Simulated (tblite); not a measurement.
# Run report: C2H8F2Si2, geometry relaxation

- system: C2H8F2Si2, SMILES FC(F)([SiH3])C[SiH3]
- method: GFN2-xTB geometry optimisation, gas phase (tblite 0.8.0)

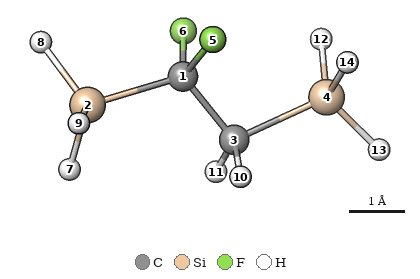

*The starting structure (ball-and-stick view, seen at a tilt; atoms are numbered from 1 in the order of the input).*

Bond lengths as drawn: C–C 1.53 Å, C–F 1.38 to 1.39 Å, C–H 1.06 to 1.15 Å, C–Si 1.85 to 1.88 Å and H–Si 1.44 to 1.48 Å.

**The input**
```
{"job": {"kind": "relax", "xc": "GFN2-xTB", "basis": "xTB"}, "charge": 0, "multiplicity": 1}
C     -0.548407     0.390593     0.162222
Si    -2.230306    -0.372888     0.162086
C      0.589483    -0.622795    -0.002328
Si     2.176019     0.388208     0.022815
F     -0.301879     1.129474     1.314457
F     -0.462013     1.224300    -0.939536
H     -2.243641    -1.580923    -0.681027
H     -3.161218     0.648598    -0.361014
H     -2.588924    -0.737770     1.530305
H      0.635502    -1.283130     0.934115
H      0.489477    -1.241611    -0.850997
H      2.101824     1.433933    -0.964301
H      3.328645    -0.423313    -0.247133
H      2.233057     1.064011     1.340220
```

The first line tells a small driver script what to run in tblite; the rest is the geometry in Å.

Run on 1 CPU thread, shared host.

Launch command:
```bash
OMP_NUM_THREADS=1 python <driver script> task.json out
```

**What the program printed**
```
step      E/eV     max force
  0    -578.84018    2.552
  1    -579.02466    0.840
  2    -579.07651    0.591
  3    -579.11846    0.408
  4    -579.13516    0.274
  5    -579.14231    0.210
  6    -579.14767    0.208
  7    -579.15331    0.221
  8    -579.16047    0.270
  9    -579.16818    0.223
 10    -579.17499    0.217
 11    -579.18000    0.182
 12    -579.18360    0.140
 13    -579.18635    0.139
 14    -579.18840    0.117
 15    -579.19011    0.114
 16    -579.19172    0.115
 17    -579.19310    0.091
 18    -579.19408    0.065
 19    -579.19478    0.062
 20    -579.19538    0.092
 21    -579.19601    0.099
 22    -579.19667    0.064
 23    -579.19729    0.062
 24    -579.19793    0.068
 25    -579.19870    0.110
 26    -579.19955    0.114
 27    -579.20023    0.070
 28    -579.20067    0.048
 29    -579.20100    0.047
 30    -579.20139    0.055
 31    -579.20188    0.065
 32    -579.20239    0.067
 33    -579.20287    0.055
 34    -579.20335    0.053
 35    -579.20388    0.070
 36    -579.20439    0.069
 37    -579.20473    0.042
 38    -579.20492    0.032
 39    -579.20507    0.035
 40    -579.20528    0.050
 41    -579.20555    0.058
 42    -579.20583    0.053
 43    -579.20603    0.032
 44    -579.20617    0.031
 45    -579.20629    0.029
 46    -579.20641    0.031
 47    -579.20654    0.027
 48    -579.20669    0.037
 49    -579.20683    0.042
 50    -579.20696    0.029
 51    -579.20707    0.029
 52    -579.20722    0.035
 53    -579.20746    0.060
 54    -579.20781    0.081
 55    -579.20818    0.070
 56    -579.20845    0.039
 57    -579.20868    0.048
 58    -579.20899    0.062
 59    -579.20950    0.080
 60    -579.21018    0.080
 61    -579.21081    0.059
 62    -579.21126    0.047
 63    -579.21158    0.048
 64    -579.21189    0.059
 65    -579.21213    0.042
 66    -579.21237    0.042
 67    -579.21258    0.034
 68    -579.21302    0.067
 69    -579.21340    0.074
 70    -579.21382    0.045
 71    -579.21397    0.021
 72    -579.21403    0.018
 73    -579.21408    0.025
 74    -579.21416    0.025
 75    -579.21422    0.015
 76    -579.21424    0.008
 77    -579.21425    0.009
 78    -579.21426    0.009
 79    -579.21428    0.009
 80    -579.21429    0.011
 81    -579.21431    0.011
 82    -579.21433    0.014
 83    -579.21436    0.012
 84    -579.21439    0.013
 85    -579.21442    0.013
 86    -579.21445    0.015
 87    -579.21448    0.018
 88    -579.21452    0.016
 89    -579.21456    0.016
 90    -579.21460    0.015
 91    -579.21464    0.014
 92    -579.21468    0.016
 93    -579.21474    0.018
 94    -579.21481    0.027
 95    -579.21490    0.029
 96    -579.21497    0.021
 97    -579.21503    0.023
 98    -579.21507    0.022
 99    -579.21513    0.018
100    -579.21519    0.019
101    -579.21526    0.020
102    -579.21532    0.024
103    -579.21538    0.023
104    -579.21542    0.017
105    -579.21546    0.014
106    -579.21549    0.012
107    -579.21551    0.013
108    -579.21552    0.012
109    -579.21554    0.014
110    -579.21556    0.014
111    -579.21558    0.008
112    -579.21558    0.006
```

**Trajectory as extended XYZ (Å, eV, eV/Å), 8 of the 29 frames kept, from step=0 to step=112**
```
14
Properties=species:S:1:pos:R:3:forces:R:3 step=0 energy=-578.84018
C    -0.5484    0.3906    0.1622    1.7520  -0.4230  -0.2600
Si   -2.2303   -0.3729    0.1621   -2.2090  -0.5600  -0.0060
C     0.5895   -0.6228   -0.0023    0.2480   0.0100   2.5400
Si    2.1760    0.3882    0.0228    0.3650   0.8130   0.5390
F    -0.3019    1.1295    1.3145   -0.2340   0.0180  -0.8240
F    -0.4620    1.2243   -0.9395   -0.0890   0.4000   0.5220
H    -2.2436   -1.5809   -0.6810    0.1110   0.2220   0.0570
H    -3.1612    0.6486   -0.3610    0.1890  -0.2240   0.0800
H    -2.5889   -0.7378    1.5303    0.0880  -0.0020   0.0330
H     0.6355   -1.2831    0.9341   -0.3890   0.6690  -1.2300
H     0.4895   -1.2416   -0.8510   -0.3710  -0.4680  -0.7910
H     2.1018    1.4339   -0.9643    0.0020   0.2660  -0.4030
H     3.3286   -0.4233   -0.2471    0.3850  -0.4240  -0.0160
H     2.2331    1.0640    1.3402    0.1510  -0.2970  -0.2410
14
Properties=species:S:1:pos:R:3:forces:R:3 step=16 energy=-579.19172
C    -0.5658    0.3494    0.1372    0.0400   0.0610   0.0070
Si   -2.3404   -0.4206    0.1709   -0.1060  -0.0400  -0.0190
C     0.6332   -0.5681    0.0521    0.0370  -0.0110   0.0000
Si    2.2662    0.4319    0.0443    0.0260   0.0210   0.0490
F    -0.4422    1.1548    1.2497    0.0300   0.0400   0.0740
F    -0.5160    1.2448   -0.9095   -0.0110   0.0350  -0.0900
H    -2.3048   -1.5913   -0.7050   -0.0060  -0.0010   0.0140
H    -3.2333    0.6163   -0.3397    0.0150  -0.0450   0.0320
H    -2.6105   -0.7639    1.5650    0.0230  -0.0250  -0.0360
H     0.5918   -1.2591    0.8941   -0.0060   0.0040  -0.0220
H     0.5423   -1.1517   -0.8632   -0.0400  -0.0270   0.0080
H     2.1878    1.4195   -1.0247    0.0200   0.0400  -0.0190
H     3.3722   -0.4904   -0.2094   -0.0070  -0.0870  -0.0140
H     2.4373    1.0449    1.3580   -0.0140   0.0340   0.0160
14
Properties=species:S:1:pos:R:3:forces:R:3 step=32 energy=-579.20239
C    -0.5815    0.3874    0.1247    0.0670  -0.0070   0.0000
Si   -2.3398   -0.4393    0.1747    0.0430   0.0300  -0.0150
C     0.6196   -0.5294    0.0471    0.0300  -0.0270   0.0050
Si    2.2807    0.4272    0.0503   -0.0350  -0.0100   0.0320
F    -0.4519    1.2040    1.2297   -0.0360   0.0180  -0.0060
F    -0.5362    1.2670   -0.9368   -0.0510   0.0090  -0.0040
H    -2.2880   -1.5961   -0.7182    0.0110   0.0100  -0.0080
H    -3.2744    0.5748   -0.2980   -0.0170  -0.0120   0.0260
H    -2.5621   -0.8374    1.5618    0.0130   0.0050  -0.0080
H     0.5724   -1.2179    0.8913   -0.0140   0.0060  -0.0080
H     0.5259   -1.1220   -0.8628   -0.0240   0.0000   0.0000
H     2.2773    1.4246   -1.0143   -0.0080  -0.0120  -0.0290
H     3.3137   -0.5842   -0.1846    0.0260   0.0010   0.0000
H     2.4618    1.0580    1.3549   -0.0050  -0.0090   0.0160
14
Properties=species:S:1:pos:R:3:forces:R:3 step=48 energy=-579.20669
C    -0.5840    0.4169    0.1098   -0.0080  -0.0130  -0.0060
Si   -2.3246   -0.4416    0.1778    0.0000   0.0080  -0.0040
C     0.6087   -0.5132    0.0452   -0.0200  -0.0080   0.0060
Si    2.2850    0.4110    0.0615   -0.0350   0.0020   0.0130
F    -0.4588    1.2535    1.1998    0.0010  -0.0070  -0.0180
F    -0.5489    1.2772   -0.9668   -0.0040  -0.0030   0.0010
H    -2.2545   -1.5676   -0.7533   -0.0080   0.0130   0.0010
H    -3.3177    0.5441   -0.2313    0.0140   0.0040   0.0160
H    -2.4949   -0.8865    1.5585    0.0110   0.0000  -0.0110
H     0.5363   -1.1977    0.8908    0.0170  -0.0090  -0.0090
H     0.5065   -1.1052   -0.8645    0.0080  -0.0040   0.0110
H     2.2984    1.3856   -1.0235    0.0060   0.0170  -0.0180
H     3.3159   -0.6075   -0.1489    0.0120  -0.0130   0.0030
H     2.4502    1.0477    1.3648    0.0060   0.0150   0.0140
14
Properties=species:S:1:pos:R:3:forces:R:3 step=64 energy=-579.21189
C    -0.5815    0.4043    0.0631   -0.0330   0.0140  -0.0020
Si   -2.3229   -0.4370    0.1846    0.0090   0.0060   0.0200
C     0.6103   -0.5272    0.0451   -0.0150   0.0170  -0.0080
Si    2.2735    0.4148    0.0930    0.0530   0.0190  -0.0160
F    -0.4554    1.2951    1.1100    0.0040   0.0010  -0.0110
F    -0.5470    1.2088   -1.0556    0.0110   0.0030   0.0050
H    -2.3417   -1.4630   -0.8558   -0.0170  -0.0060   0.0050
H    -3.3317    0.5928   -0.0288    0.0110   0.0020  -0.0010
H    -2.3659   -0.9976    1.5329   -0.0240  -0.0270  -0.0100
H     0.5193   -1.2059    0.8926    0.0090   0.0000   0.0120
H     0.5384   -1.1258   -0.8625   -0.0080  -0.0210   0.0000
H     2.3063    1.3535   -1.0265    0.0220  -0.0270   0.0090
H     3.3151   -0.6101   -0.0418   -0.0130   0.0410  -0.0010
H     2.4007    1.1140    1.3696   -0.0110  -0.0220  -0.0010
14
Properties=species:S:1:pos:R:3:forces:R:3 step=80 energy=-579.21429
C    -0.5831    0.3988    0.0452    0.0010  -0.0010   0.0000
Si   -2.3255   -0.4376    0.1910   -0.0070  -0.0050   0.0000
C     0.6142   -0.5266    0.0443    0.0040  -0.0010   0.0020
Si    2.2769    0.4204    0.0971    0.0040   0.0000  -0.0010
F    -0.4575    1.3138    1.0711    0.0000  -0.0010  -0.0010
F    -0.5540    1.1785   -1.0911    0.0010   0.0020   0.0020
H    -2.4025   -1.4184   -0.8897    0.0040   0.0100  -0.0010
H    -3.3192    0.6202    0.0601    0.0010  -0.0020  -0.0010
H    -2.3451   -1.0701    1.5080   -0.0010  -0.0010  -0.0030
H     0.5259   -1.1908    0.9039   -0.0010  -0.0030   0.0030
H     0.5474   -1.1427   -0.8523   -0.0030  -0.0030   0.0050
H     2.3401    1.3382   -1.0361   -0.0040   0.0030  -0.0050
H     3.3294   -0.5942   -0.0033    0.0000  -0.0040  -0.0020
H     2.3706    1.1273    1.3716    0.0020   0.0050   0.0010
14
Properties=species:S:1:pos:R:3:forces:R:3 step=96 energy=-579.21497
C    -0.5809    0.3961    0.0574    0.0040  -0.0020  -0.0010
Si   -2.3271   -0.4378    0.1819    0.0110   0.0070  -0.0060
C     0.6161   -0.5300    0.0695    0.0020   0.0100  -0.0030
Si    2.2767    0.4238    0.0866   -0.0130  -0.0100   0.0030
F    -0.4575    1.3186    1.0759   -0.0160  -0.0070   0.0110
F    -0.5441    1.1681   -1.0846   -0.0020  -0.0010  -0.0020
H    -2.4001   -1.3712   -0.9400   -0.0050  -0.0010   0.0060
H    -3.3171    0.6271    0.0898   -0.0040   0.0060  -0.0030
H    -2.3583   -1.1187    1.4741    0.0100  -0.0040  -0.0040
H     0.5341   -1.1739    0.9457    0.0000   0.0090  -0.0180
H     0.5443   -1.1658   -0.8131   -0.0040  -0.0040   0.0170
H     2.3239    1.3249   -1.0614   -0.0020  -0.0050   0.0060
H     3.3267   -0.5932   -0.0124    0.0110  -0.0010   0.0010
H     2.3810    1.1487    1.3504    0.0070   0.0040  -0.0060
14
Properties=species:S:1:pos:R:3:forces:R:3 step=112 energy=-579.21558
C    -0.5827    0.3983    0.0672    0.0010  -0.0020   0.0000
Si   -2.3280   -0.4397    0.1662    0.0040   0.0040  -0.0010
C     0.6150   -0.5260    0.0937    0.0030  -0.0010  -0.0020
Si    2.2786    0.4217    0.0760    0.0030   0.0010  -0.0010
F    -0.4771    1.3156    1.0923   -0.0010  -0.0030   0.0010
F    -0.5328    1.1751   -1.0712   -0.0020   0.0020   0.0030
H    -2.4072   -1.3379   -0.9834    0.0010   0.0000   0.0000
H    -3.3154    0.6302    0.1110   -0.0060   0.0010   0.0010
H    -2.3521   -1.1644    1.4346    0.0000   0.0010  -0.0010
H     0.5358   -1.1474    0.9856    0.0040   0.0010   0.0020
H     0.5374   -1.1857   -0.7703   -0.0010  -0.0010  -0.0030
H     2.3119    1.3033   -1.0873    0.0020  -0.0060   0.0010
H     3.3284   -0.5969   -0.0184   -0.0040   0.0020   0.0010
H     2.4057    1.1705    1.3238   -0.0050   0.0020  -0.0020
```

**Key numbers**

```tsv
quantity	value
outcome	converged
total energy	−579.2156 eV
wall time	2.5 s
peak memory	0.18 GiB
```

Hardware used: one thread of Arm Neoverse V1. The machine was shared with other jobs.
